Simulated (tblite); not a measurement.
**Geometry relaxation of C$_{7}$H$_{12}$GeS (part 1 of 2)**

- system: C$_{7}$H$_{12}$GeS
- method: GFN2-xTB geometry optimisation, gas phase (tblite 0.8.0)

It belongs to a series of runs on one base structure; here: H on C replaced by allyl.

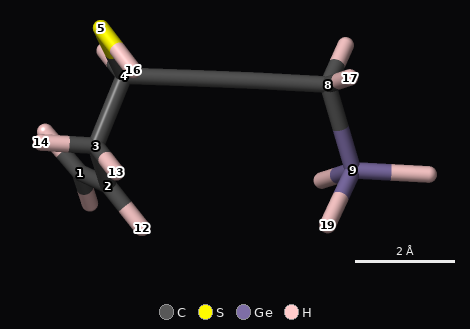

*The starting structure (stick view, seen at a tilt; atoms are numbered from 1 in the order of the input). Sticks mark near contacts.*

Bond lengths as drawn: C–C 1.21 to 1.54 Å, C–Ge 1.94 Å, C–H 1.09 to 1.12 Å, C–S 1.80 Å, Ge–H 1.54 to 1.56 Å and H–S 1.41 Å.

Input file
```
{"job": {"kind": "relax", "xc": "GFN2-xTB", "basis": "xTB"}, "charge": 0, "multiplicity": 1}
C     -2.878300    -0.795400     0.661800
C     -1.977600     0.155500     0.896300
C     -1.706200     1.272400    -0.059500
C     -1.026800     0.797300    -1.356500
S     -0.863800     2.162900    -2.525100
C      0.301300     0.240300    -1.061600
C      1.396100    -0.208800    -0.813900
C      2.719400    -0.758200    -0.492600
Ge     2.755300    -1.324400     1.366800
H     -3.060500    -1.584600     1.390400
H     -3.475000    -0.783300    -0.253500
H     -1.421200     0.118900     1.840700
H     -1.083900     2.040400     0.446700
H     -2.678400     1.761600    -0.320000
H     -1.642800     0.007700    -1.827300
H     -0.044300     2.935200    -1.672200
H      3.489800     0.015300    -0.663000
H      2.912600    -1.643000    -1.149200
H      2.466700    -0.094400     2.280000
H      1.666700    -2.397600     1.606500
H      4.142100    -1.900900     1.704700
```

The first line tells a small driver script what to run in tblite; the rest is the geometry in Å.

Hardware: 1 CPU thread, shared host.

Launch command:
```bash
OMP_NUM_THREADS=1 python <driver script> task.json out
```

Log
```
step      E/eV     max force
  0    -711.79791    1.386
  1    -711.93644    0.819
  2    -711.97698    2.337
  3    -712.00203    1.767
  4    -712.02314    0.656
  5    -712.03266    0.289
  6    -712.04163    0.247
  7    -712.04604    0.152
  8    -712.04779    0.139
  9    -712.05068    0.108
 10    -712.05223    0.095
 11    -712.05338    0.064
 12    -712.05409    0.057
 13    -712.05474    0.059
 14    -712.05536    0.056
 15    -712.05592    0.048
 16    -712.05634    0.039
 17    -712.05665    0.038
 18    -712.05700    0.046
 19    -712.05751    0.054
 20    -712.05821    0.057
 21    -712.05901    0.058
 22    -712.05977    0.061
 23    -712.06052    0.071
 24    -712.06143    0.075
 25    -712.06257    0.074
 26    -712.06372    0.078
 27    -712.06473    0.077
 28    -712.06574    0.073
 29    -712.06685    0.085
 30    -712.06806    0.085
 31    -712.06919    0.078
 32    -712.07018    0.080
 33    -712.07113    0.086
 34    -712.07224    0.089
 35    -712.07341    0.078
 36    -712.07394    0.139
 37    -712.07497    0.097
 38    -712.07567    0.063
 39    -712.07690    0.072
 40    -712.07764    0.079
 41    -712.07846    0.055
 42    -712.07896    0.045
 43    -712.07947    0.056
 44    -712.08005    0.057
 45    -712.08077    0.059
 46    -712.08158    0.074
 47    -712.08256    0.078
 48    -712.08379    0.091
 49    -712.08522    0.106
 50    -712.08657    0.126
 51    -712.08757    0.102
 52    -712.08881    0.111
 53    -712.09013    0.096
 54    -712.09176    0.070
 55    -712.09234    0.053
 56    -712.09319    0.053
 57    -712.09404    0.060
 58    -712.09534    0.106
 59    -712.09642    0.151
 60    -712.09717    0.143
 61    -712.09838    0.082
 62    -712.09914    0.060
 63    -712.10007    0.063
 64    -712.10095    0.074
 65    -712.10179    0.094
 66    -712.10251    0.063
 67    -712.10308    0.060
 68    -712.10370    0.120
 69    -712.10439    0.078
 70    -712.10532    0.085
 71    -712.10596    0.061
 72    -712.10649    0.057
 73    -712.10684    0.062
 74    -712.10732    0.059
 75    -712.10766    0.054
 76    -712.10805    0.039
 77    -712.10832    0.036
 78    -712.10859    0.044
 79    -712.10880    0.036
 80    -712.10898    0.034
 81    -712.10912    0.025
 82    -712.10925    0.031
 83    -712.10938    0.035
 84    -712.10952    0.028
 85    -712.10966    0.022
 86    -712.10978    0.026
 87    -712.10992    0.035
 88    -712.11007    0.036
 89    -712.11022    0.025
 90    -712.11035    0.025
 91    -712.11049    0.043
 92    -712.11065    0.052
 93    -712.11080    0.043
 94    -712.11092    0.024
 95    -712.11102    0.023
 96    -712.11112    0.026
 97    -712.11125    0.034
 98    -712.11137    0.033
 99    -712.11145    0.017
100    -712.11149    0.015
101    -712.11151    0.013
102    -712.11155    0.016
103    -712.11159    0.016
104    -712.11163    0.014
105    -712.11166    0.019
106    -712.11170    0.034
107    -712.11174    0.048
108    -712.11182    0.029
109    -712.11197    0.040
110    -712.11201    0.029
111    -712.11206    0.016
112    -712.11212    0.027
113    -712.11220    0.039
114    -712.11228    0.032
115    -712.11234    0.017
116    -712.11238    0.017
117    -712.11244    0.026
118    -712.11250    0.027
119    -712.11256    0.018
120    -712.11260    0.016
121    -712.11265    0.018
122    -712.11269    0.024
123    -712.11274    0.020
124    -712.11277    0.012
125    -712.11279    0.011
126    -712.11281    0.013
127    -712.11284    0.013
128    -712.11286    0.011
129    -712.11288    0.008
```

Trajectory as extended XYZ (Å, eV, eV/Å), 23 of the 130 frames kept, from step=0 to step=129
```
21
Properties=species:S:1:pos:R:3:forces:R:3 step=0 energy=-711.79791
C    -2.8783   -0.7954    0.6618    0.1220   0.2620   0.0680
C    -1.9776    0.1555    0.8963   -0.3130  -0.7290   0.3340
C    -1.7062    1.2724   -0.0595   -0.3800   0.7850   0.2340
C    -1.0268    0.7973   -1.3565    0.5190  -0.9250   0.8300
S    -0.8638    2.1629   -2.5251    0.7470   1.1050   0.3760
C     0.3013    0.2403   -1.0616    0.2580  -0.2680   0.1170
C     1.3961   -0.2088   -0.8139   -0.1510   0.1590  -0.1660
C     2.7194   -0.7582   -0.4926   -0.5230   0.1190  -0.9310
Ge    2.7553   -1.3244    1.3668   -0.1410  -0.1490   1.0100
H    -3.0605   -1.5846    1.3904   -0.0010   0.2650  -0.4360
H    -3.4750   -0.7833   -0.2535    0.2110  -0.1560   0.4550
H    -1.4212    0.1189    1.8407   -0.0810   0.1370  -0.5160
H    -1.0839    2.0404    0.4467   -0.1870  -0.3590  -0.3840
H    -2.6784    1.7616   -0.3200    0.6300  -0.3000   0.0310
H    -1.6428    0.0077   -1.8273    0.2020   0.4120  -0.0020
H    -0.0443    2.9352   -1.6722   -0.7640  -0.6870  -0.8610
H     3.4898    0.0153   -0.6630   -0.2640  -0.3400  -0.1030
H     2.9126   -1.6430   -1.1492   -0.0420   0.6980   0.3130
H     2.4667   -0.0944    2.2800    0.1480  -0.6710  -0.3530
H     1.6667   -2.3976    1.6065    0.4950   0.4670  -0.0010
H     4.1421   -1.9009    1.7047   -0.4870   0.1760  -0.0160
21
Properties=species:S:1:pos:R:3:forces:R:3 step=6 energy=-712.04163
C    -2.8827   -0.7917    0.6667    0.1040   0.1210   0.0540
C    -1.9859    0.1493    0.9050   -0.1490  -0.1170  -0.0630
C    -1.7108    1.2763   -0.0445    0.0310   0.0150   0.0110
C    -1.0053    0.7789   -1.3139   -0.0070   0.0600  -0.0310
S    -0.8433    2.1880   -2.5118   -0.0160  -0.0800   0.0160
C     0.2969    0.2215   -1.0461    0.1600  -0.1240   0.1420
C     1.4016   -0.2021   -0.8288   -0.1750   0.0890  -0.0490
C     2.6941   -0.7513   -0.5029    0.0360   0.0100  -0.0360
Ge    2.7483   -1.3251    1.3903    0.0040   0.0160  -0.1110
H    -3.0649   -1.5837    1.3682   -0.0290  -0.1000   0.0090
H    -3.4714   -0.7954   -0.2344   -0.0590  -0.0220  -0.0190
H    -1.4127    0.1271    1.8181    0.1140   0.0070   0.0430
H    -1.0847    2.0303    0.4334    0.0440   0.0290   0.0480
H    -2.6531    1.7496   -0.3308    0.0070  -0.0040  -0.0820
H    -1.6259    0.0409   -1.8300    0.0000   0.0580  -0.0420
H    -0.0701    2.9130   -1.7067    0.0220   0.0440  -0.0440
H     3.4717   -0.0024   -0.6763   -0.0210   0.0220  -0.0340
H     2.9092   -1.6087   -1.1458   -0.0270   0.0150  -0.0430
H     2.4766   -0.1447    2.2645    0.0020  -0.0630   0.0800
H     1.7020   -2.3654    1.6163    0.0230   0.0110   0.0980
H     4.1013   -1.8873    1.7091   -0.0640   0.0130   0.0520
21
Properties=species:S:1:pos:R:3:forces:R:3 step=12 energy=-712.05409
C    -2.8854   -0.7937    0.6725    0.0210   0.0110   0.0000
C    -1.9875    0.1462    0.9064   -0.0230  -0.0130  -0.0200
C    -1.7101    1.2791   -0.0405   -0.0210  -0.0130  -0.0060
C    -1.0032    0.7811   -1.3074   -0.0080   0.0240  -0.0080
S    -0.8376    2.1788   -2.5130    0.0220  -0.0220  -0.0150
C     0.2883    0.2106   -1.0221    0.0230  -0.0060  -0.0230
C     1.4021   -0.1966   -0.8325   -0.0110   0.0060  -0.0160
C     2.6964   -0.7461   -0.5189    0.0030  -0.0140   0.0550
Ge    2.7452   -1.3213    1.3775    0.0120  -0.0130   0.0320
H    -3.0674   -1.5998    1.3621    0.0310   0.0040   0.0040
H    -3.4821   -0.7982   -0.2258   -0.0220   0.0250   0.0200
H    -1.3934    0.1248    1.8101    0.0100  -0.0340  -0.0200
H    -1.0814    2.0309    0.4436   -0.0410  -0.0220  -0.0090
H    -2.6466    1.7504   -0.3485   -0.0120   0.0180   0.0340
H    -1.6264    0.0563   -1.8391   -0.0020   0.0010   0.0280
H    -0.0660    2.9245   -1.7258    0.0240   0.0260  -0.0170
H     3.4700    0.0075   -0.6901   -0.0110  -0.0230  -0.0320
H     2.9024   -1.6049   -1.1635    0.0040   0.0460  -0.0180
H     2.4774   -0.1641    2.2861   -0.0010  -0.0170  -0.0010
H     1.7078   -2.3627    1.6442    0.0090   0.0140   0.0070
H     4.0887   -1.8859    1.7243   -0.0080   0.0010   0.0050
21
Properties=species:S:1:pos:R:3:forces:R:3 step=18 energy=-712.05700
C    -2.8870   -0.7960    0.6730   -0.0150  -0.0010  -0.0020
C    -1.9874    0.1424    0.9016    0.0280   0.0100  -0.0080
C    -1.7161    1.2801   -0.0419    0.0010   0.0010   0.0210
C    -1.0029    0.7850   -1.3080   -0.0280   0.0040   0.0300
S    -0.8250    2.1737   -2.5197   -0.0120   0.0100  -0.0330
C     0.2875    0.2101   -1.0224   -0.0270   0.0190   0.0040
C     1.4014   -0.1952   -0.8319   -0.0090   0.0030   0.0180
C     2.6951   -0.7450   -0.5168    0.0050  -0.0030   0.0020
Ge    2.7475   -1.3230    1.3806   -0.0040   0.0040   0.0110
H    -3.0555   -1.6056    1.3624    0.0070   0.0070  -0.0250
H    -3.4978   -0.7895   -0.2161   -0.0200  -0.0040   0.0320
H    -1.3815    0.1102    1.7980    0.0100  -0.0160  -0.0420
H    -1.0908    2.0291    0.4484   -0.0030   0.0130  -0.0050
H    -2.6537    1.7554   -0.3432    0.0140  -0.0280   0.0010
H    -1.6294    0.0591   -1.8346    0.0100   0.0090  -0.0080
H    -0.0571    2.9346   -1.7418    0.0120  -0.0130  -0.0010
H     3.4675    0.0059   -0.6997    0.0130   0.0290   0.0310
H     2.9014   -1.5941   -1.1724   -0.0050  -0.0430   0.0110
H     2.4769   -0.1714    2.2958    0.0080   0.0010  -0.0170
H     1.7093   -2.3608    1.6560    0.0060   0.0010  -0.0150
H     4.0885   -1.8880    1.7322    0.0080  -0.0030  -0.0060
21
Properties=species:S:1:pos:R:3:forces:R:3 step=23 energy=-712.06052
C    -2.8942   -0.7936    0.6730    0.0210  -0.0020   0.0030
C    -1.9790    0.1336    0.8869    0.0010  -0.0010   0.0130
C    -1.7217    1.2872   -0.0387   -0.0050  -0.0080  -0.0410
C    -1.0073    0.7976   -1.3056    0.0460  -0.0160  -0.0350
S    -0.8140    2.1702   -2.5380   -0.0400   0.0060   0.0580
C     0.2820    0.2194   -1.0184    0.0340   0.0010   0.0380
C     1.3926   -0.1916   -0.8179    0.0280  -0.0070  -0.0150
C     2.6902   -0.7430   -0.5121   -0.0060   0.0030   0.0180
Ge    2.7538   -1.3248    1.3835   -0.0070  -0.0070   0.0080
H    -3.0317   -1.6159    1.3532   -0.0230  -0.0140   0.0000
H    -3.5422   -0.7759   -0.1886   -0.0030   0.0310   0.0110
H    -1.3464    0.0749    1.7611    0.0560  -0.0190   0.0020
H    -1.1034    2.0403    0.4552   -0.0190  -0.0150  -0.0090
H    -2.6667    1.7473   -0.3333   -0.0140   0.0310  -0.0340
H    -1.6299    0.0682   -1.8314   -0.0180   0.0100  -0.0090
H    -0.0387    2.9349   -1.7701    0.0020  -0.0220  -0.0070
H     3.4633    0.0105   -0.6892   -0.0300  -0.0100  -0.0020
H     2.8959   -1.5949   -1.1668   -0.0210   0.0300   0.0160
H     2.4814   -0.1767    2.2983    0.0090   0.0360   0.0120
H     1.7144   -2.3582    1.6600   -0.0160  -0.0320  -0.0080
H     4.0928   -1.8926    1.7383    0.0050   0.0040  -0.0190
21
Properties=species:S:1:pos:R:3:forces:R:3 step=29 energy=-712.06685
C    -2.8996   -0.7916    0.6790    0.0190   0.0390   0.0290
C    -1.9594    0.1174    0.8673   -0.0380  -0.0150  -0.0180
C    -1.7356    1.2913   -0.0447   -0.0050  -0.0280   0.0320
C    -1.0049    0.8079   -1.3059   -0.0690   0.0500  -0.0050
S    -0.8253    2.1749   -2.5431   -0.0150   0.0100   0.0060
C     0.2823    0.2367   -0.9997   -0.0220  -0.0120  -0.0560
C     1.3882   -0.1865   -0.8013   -0.0540   0.0320   0.0020
C     2.6809   -0.7394   -0.4917    0.0210  -0.0050   0.0050
Ge    2.7546   -1.3285    1.3982    0.0060  -0.0080   0.0250
H    -3.0076   -1.6378    1.3361   -0.0080   0.0110  -0.0080
H    -3.6074   -0.7305   -0.1333    0.0250   0.0380   0.0240
H    -1.2625    0.0117    1.6893    0.0040   0.0110  -0.0460
H    -1.1317    2.0512    0.4572   -0.0130  -0.0180  -0.0190
H    -2.6866    1.7423   -0.3420    0.0410  -0.0590   0.0010
H    -1.6311    0.0827   -1.8340    0.0440  -0.0480   0.0020
H    -0.0037    2.9228   -1.8116    0.0240   0.0080   0.0300
H     3.4490    0.0160   -0.6718    0.0440   0.0080  -0.0060
H     2.8792   -1.5876   -1.1504    0.0250  -0.0210  -0.0200
H     2.4949   -0.1682    2.3064   -0.0030  -0.0380   0.0130
H     1.7159   -2.3708    1.6613    0.0200   0.0260   0.0230
H     4.1017   -1.8972    1.7344   -0.0460   0.0200  -0.0150
21
Properties=species:S:1:pos:R:3:forces:R:3 step=35 energy=-712.07341
C    -2.9105   -0.7800    0.6973   -0.0300  -0.0100   0.0000
C    -1.9348    0.0961    0.8438    0.0660  -0.0330  -0.0240
C    -1.7516    1.2849   -0.0507    0.0100   0.0170  -0.0110
C    -1.0125    0.8235   -1.3145    0.0290  -0.0620   0.0310
S    -0.8431    2.1967   -2.5407    0.0030   0.0310  -0.0220
C     0.2767    0.2562   -1.0066    0.0380   0.0170  -0.0240
C     1.3760   -0.1699   -0.7801    0.0590  -0.0060  -0.0420
C     2.6694   -0.7303   -0.4748   -0.0030   0.0060   0.0030
Ge    2.7526   -1.3291    1.4128   -0.0220   0.0290  -0.0310
H    -2.9853   -1.6589    1.3130   -0.0270   0.0020   0.0310
H    -3.6787   -0.6526   -0.0492   -0.0090   0.0090   0.0310
H    -1.1562   -0.0630    1.5793   -0.0370   0.0010   0.0040
H    -1.1700    2.0568    0.4554    0.0330   0.0220  -0.0080
H    -2.7107    1.7098   -0.3496   -0.0480  -0.0250   0.0110
H    -1.6189    0.0786   -1.8390   -0.0210   0.0330  -0.0420
H     0.0471    2.9071   -1.8497   -0.0140  -0.0240   0.0290
H     3.4452    0.0200   -0.6529   -0.0160  -0.0050   0.0010
H     2.8674   -1.5790   -1.1359   -0.0170   0.0220   0.0040
H     2.5073   -0.1779    2.3328   -0.0180  -0.0110   0.0250
H     1.7235   -2.3751    1.6826   -0.0200   0.0030   0.0230
H     4.0981   -1.8969    1.7261    0.0430  -0.0180   0.0100
21
Properties=species:S:1:pos:R:3:forces:R:3 step=41 energy=-712.07846
C    -2.9174   -0.7722    0.7124   -0.0170  -0.0080   0.0070
C    -1.9146    0.0777    0.8284   -0.0210   0.0160   0.0480
C    -1.7519    1.2742   -0.0589    0.0150  -0.0340  -0.0200
C    -1.0111    0.8228   -1.3262    0.0180   0.0230  -0.0470
S    -0.8551    2.2174   -2.5343    0.0300   0.0040   0.0060
C     0.2868    0.2684   -1.0291   -0.0300  -0.0050   0.0050
C     1.3846   -0.1571   -0.7942   -0.0170   0.0070   0.0100
C     2.6698   -0.7237   -0.4708   -0.0210   0.0200  -0.0230
Ge    2.7485   -1.3256    1.4180    0.0000  -0.0010  -0.0060
H    -2.9961   -1.6584    1.3177   -0.0060   0.0210   0.0310
H    -3.7087   -0.6107   -0.0026   -0.0080  -0.0170   0.0140
H    -1.1195   -0.0923    1.5417    0.0140  -0.0420  -0.0020
H    -1.1781    2.0576    0.4417   -0.0160  -0.0280  -0.0100
H    -2.7262    1.6743   -0.3480    0.0350   0.0100  -0.0090
H    -1.6153    0.0820   -1.8595    0.0050   0.0200  -0.0140
H     0.0620    2.8889   -1.8402   -0.0140   0.0130   0.0010
H     3.4492    0.0230   -0.6457    0.0180  -0.0120   0.0070
H     2.8618   -1.5732   -1.1320    0.0290   0.0000   0.0170
H     2.5027   -0.1902    2.3578    0.0030   0.0200  -0.0020
H     1.7206   -2.3698    1.7038   -0.0110  -0.0090  -0.0160
H     4.0990   -1.8963    1.7197   -0.0040   0.0020   0.0030
21
Properties=species:S:1:pos:R:3:forces:R:3 step=47 energy=-712.08256
C    -2.9308   -0.7676    0.7364    0.0090   0.0350   0.0150
C    -1.9069    0.0616    0.8247   -0.0100  -0.0520  -0.0570
C    -1.7475    1.2546   -0.0706   -0.0120   0.0150   0.0040
C    -1.0082    0.8260   -1.3466   -0.0080  -0.0010  -0.0090
S    -0.8475    2.2377   -2.5352    0.0110  -0.0150   0.0470
C     0.2874    0.2712   -1.0489    0.0350  -0.0340  -0.0120
C     1.3872   -0.1445   -0.8050    0.0100  -0.0130   0.0040
C     2.6672   -0.7130   -0.4690    0.0490  -0.0250   0.0220
Ge    2.7415   -1.3202    1.4196    0.0110  -0.0180   0.0460
H    -3.0126   -1.6471    1.3514   -0.0110   0.0150   0.0100
H    -3.7372   -0.5905    0.0417   -0.0060  -0.0200   0.0350
H    -1.0942   -0.1381    1.5123   -0.0140   0.0370  -0.0350
H    -1.1821    2.0441    0.4279    0.0320  -0.0160   0.0300
H    -2.7228    1.6518   -0.3556   -0.0270   0.0050  -0.0060
H    -1.6119    0.0974   -1.8948   -0.0010  -0.0280  -0.0100
H     0.0682    2.8907   -1.8245    0.0070   0.0450   0.0000
H     3.4594    0.0208   -0.6373   -0.0120   0.0550   0.0070
H     2.8721   -1.5663   -1.1205   -0.0260  -0.0250  -0.0230
H     2.5007   -0.1891    2.3705    0.0040  -0.0060  -0.0290
H     1.7126   -2.3681    1.7062    0.0210   0.0250  -0.0280
H     4.0964   -1.8945    1.7168   -0.0610   0.0230  -0.0100
21
Properties=species:S:1:pos:R:3:forces:R:3 step=53 energy=-712.09013
C    -2.9604   -0.7522    0.7912   -0.0090  -0.0170  -0.0160
C    -1.8876    0.0166    0.7868   -0.0170   0.0060  -0.0150
C    -1.7467    1.2189   -0.0986    0.0120  -0.0070   0.0020
C    -0.9983    0.8259   -1.3832    0.0130  -0.0190   0.0540
S    -0.8313    2.2775   -2.5182   -0.0040   0.0190  -0.0430
C     0.2981    0.2654   -1.0904   -0.0030   0.0050   0.0220
C     1.3973   -0.1300   -0.8118    0.0020  -0.0300  -0.0030
C     2.6736   -0.6986   -0.4563   -0.0190   0.0010  -0.0040
Ge    2.7269   -1.3097    1.4322   -0.0030   0.0260  -0.0550
H    -3.0390   -1.6258    1.4144    0.0130  -0.0120   0.0140
H    -3.8130   -0.5391    0.1643    0.0180   0.0200   0.0510
H    -1.0289   -0.2241    1.4052   -0.0650   0.0310  -0.0630
H    -1.1890    2.0053    0.4164    0.0080  -0.0210  -0.0090
H    -2.7302    1.6080   -0.3729    0.0410  -0.0130  -0.0040
H    -1.5991    0.1145   -1.9600    0.0390   0.0150   0.0200
H     0.0960    2.9147   -1.8059   -0.0130  -0.0120   0.0310
H     3.4665    0.0391   -0.6138   -0.0330  -0.0140  -0.0070
H     2.8777   -1.5568   -1.1040    0.0190   0.0310  -0.0010
H     2.5010   -0.1857    2.3897   -0.0240   0.0200  -0.0050
H     1.7028   -2.3602    1.7032   -0.0310   0.0020  -0.0050
H     4.0747   -1.8869    1.7111    0.0560  -0.0320   0.0380
21
Properties=species:S:1:pos:R:3:forces:R:3 step=59 energy=-712.09642
C    -2.9879   -0.7441    0.8387   -0.0920  -0.0420   0.0530
C    -1.8915   -0.0200    0.7456    0.1040   0.0770  -0.0330
C    -1.7469    1.1908   -0.1237    0.0100   0.0000  -0.0400
C    -0.9835    0.8281   -1.4064    0.0400   0.0280  -0.0340
S    -0.8031    2.3083   -2.5200    0.0160  -0.0920   0.1190
C     0.3089    0.2648   -1.1056   -0.0220   0.0350  -0.0120
C     1.4019   -0.1385   -0.8161   -0.0020  -0.0130   0.0150
C     2.6804   -0.6928   -0.4495   -0.0080   0.0290  -0.0630
Ge    2.7256   -1.3025    1.4358   -0.0060  -0.0040  -0.0020
H    -3.0457   -1.6102    1.4747    0.0100  -0.0330  -0.0090
H    -3.8853   -0.4931    0.2989   -0.0350   0.0320  -0.0240
H    -0.9982   -0.2960    1.2892    0.0370  -0.0540   0.0350
H    -1.1852    1.9584    0.4156   -0.0460   0.0320  -0.0260
H    -2.7264    1.5825   -0.3998   -0.0070   0.0480   0.0040
H    -1.5712    0.1283   -2.0082    0.0070   0.0040   0.0040
H     0.1055    2.9380   -1.7735   -0.0460  -0.0320  -0.0030
H     3.4565    0.0610   -0.6038    0.0350   0.0090   0.0070
H     2.9030   -1.5395   -1.1043    0.0270  -0.0200   0.0040
H     2.4843   -0.1746    2.3880    0.0010   0.0010  -0.0180
H     1.6812   -2.3390    1.6893   -0.0050  -0.0090   0.0050
H     4.0686   -1.8927    1.7346   -0.0190   0.0040   0.0200
```

Cost: a run of the GFN2-xTB geometry optimisation behind this (21 atoms in its input) needed 1.2 s on one thread of Arm Neoverse V1, with a peak memory of 0.18 GiB. The machine was shared with other jobs.
